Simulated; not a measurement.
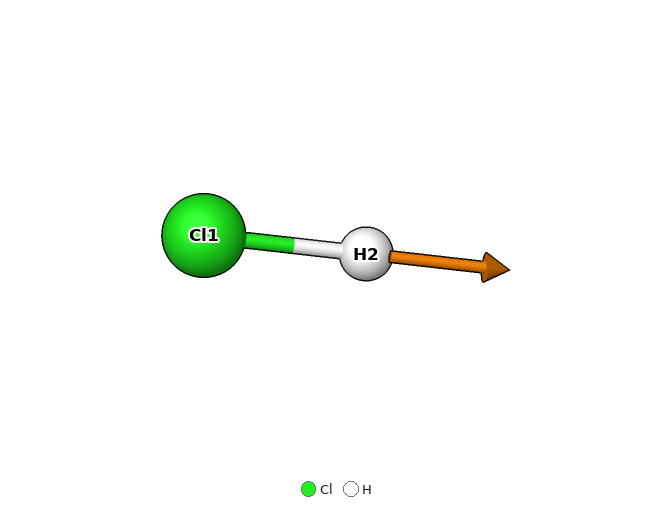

The arrows show one normal mode. Harmonic vibrations computed with RKS PBE0-D4/def2-TZVP at a stationary point of the same level.

**Describe the motion.**

Mostly Cl–H stretching.

**Estimate its harmonic wavenumber.**

2998 cm⁻¹; it is mode 1 of 1 counted from the lowest.

Cost: the PBE0-D4/def2-TZVP vibrational analysis behind this (2 atoms in its input) took 1.9 s of wall time on 2 threads of Arm Neoverse V1. The host was shared with other jobs. The program was a development build.
